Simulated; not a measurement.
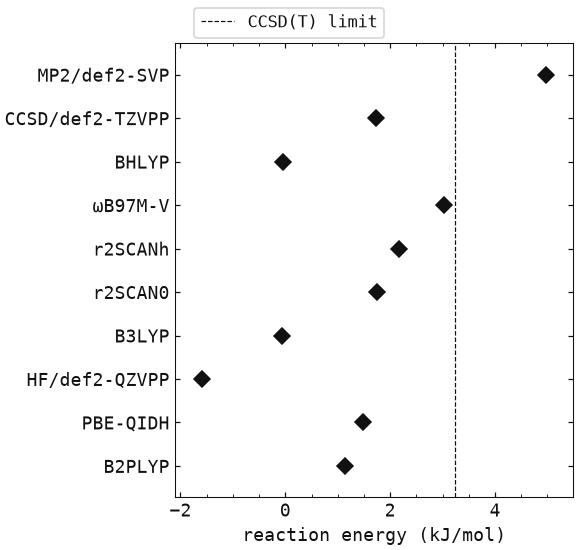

Electronic reaction energy of CH₃F₃SSi (CS[Si](F)(F)F) + H₂S (S) → SiHSF₃ (F[Si](F)(F)S) + CH₄S (CS) (SMILES in brackets) at several levels (functionals in def2-TZVPP unless a basis is named), isolated molecules at PBE0-D4 triple-zeta geometries, minima by their frequencies, no zero-point or thermal terms. The line is frozen-core CCSD(T) at the basis limit (MP2 extrapolated from triple and quadruple zeta, plus CCSD(T) less MP2 in a smaller set). PBE-QIDH and B2PLYP hold a correlation term that converges slowly with the basis, so part of the distance to the limit is basis error. No dispersion term is added to BHLYP, r2SCANh, r2SCAN0, B3LYP, PBE-QIDH and B2PLYP. The distance of MP2/def2-SVP and CCSD/def2-TZVPP to the limit includes basis error.

Question: What range do the values span, the line included?

Answer: From −1.6 kJ/mol (HF/def2-QZVPP) to 5.0 kJ/mol (MP2/def2-SVP).

Question: Give the values.

Answer:
| level | kJ/mol | less CCSD(T) limit |
| --- | --- | --- |
| MP2/def2-SVP | 5.0 | 1.7 |
| CCSD/def2-TZVPP | 1.7 | −1.5 |
| BHLYP | 0.0 | −3.3 |
| ωB97M-V | 3.0 | −0.2 |
| r2SCANh | 2.2 | −1.1 |
| r2SCAN0 | 1.7 | −1.5 |
| B3LYP | −0.1 | −3.3 |
| HF/def2-QZVPP | −1.6 | −4.8 |
| PBE-QIDH | 1.5 | −1.8 |
| B2PLYP | 1.1 | −2.1 |
| CCSD(T) limit | 3.2 | 0.0 |
